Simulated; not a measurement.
# Bridging oxygens in 55SiO₂–25B₂O₃–10CaO–10K₂O (mol %) glass

A 55SiO₂–25B₂O₃–10CaO–10K₂O (mol %) glass at 2.50 g/cm³. The cell comes from a melt at 3000 K, run with Guillot and Sator's pair potential (2007) with the boron terms of Wang and co-workers (2018) and cooled to 300 K at 20 K/ps, and the energy was minimised.

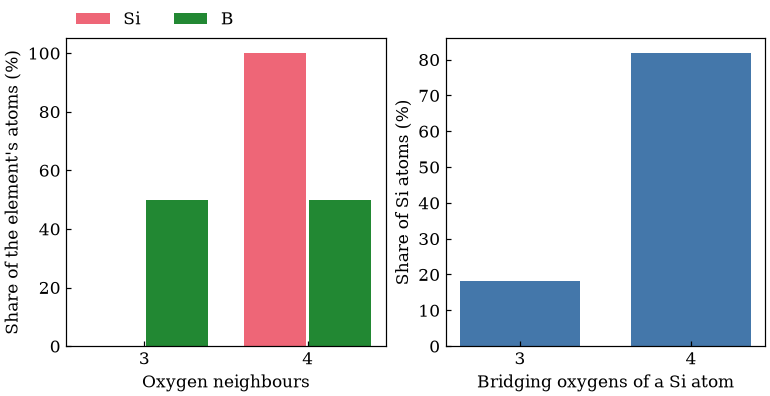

All 11 Si atoms have four oxygen neighbours. Of the 10 B atoms 5 have four oxygen neighbours and 5 have three. Bonds to Ca and K aren't counted here. An oxygen bridges where it is bound to two or more Si or B atoms: 38 of the 41 oxygens do, 3 hang on one such atom. On average a Si atom has 3.82 bridging oxygens. Neighbouring units (each a Si or B atom with its oxygens) share one corner each, never an edge.

Values given without a source come from calculations.

The run (SCF, RPBE, K4Ca2Si11B10O41, 68 atoms, k-mesh 1×1×1, cutoff 420 eV) took 8.8 s on 4 threads of Arm Neoverse V1, shared host.
